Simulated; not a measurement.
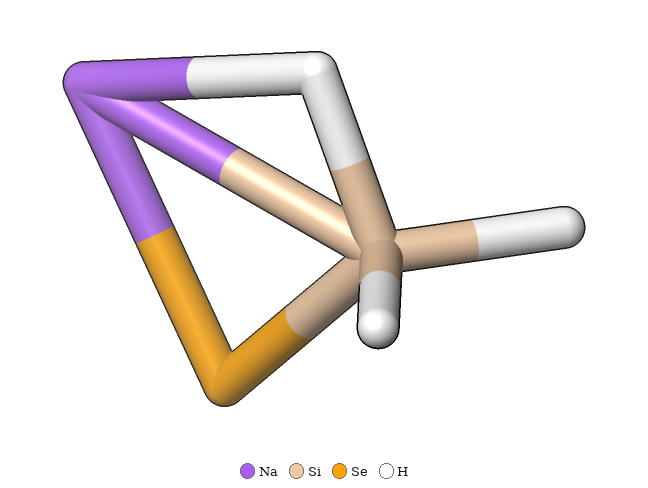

The picture shows a molecular structure as a stick model. Every bond is drawn as one stick, whatever its order.

Computed geometry: PBE0-D4/def2-TZVP optimisation. No frequency run is at hand to confirm it as a minimum.

Description:

Formula H₃NaSeSi. The point group is Cs.

Cost: the PBE0-D4/def2-TZVP run behind this (6 atoms in its input) took 30 s on 2 threads of Arm Neoverse V1. The host was shared, so the time is rough. The program was a development build.
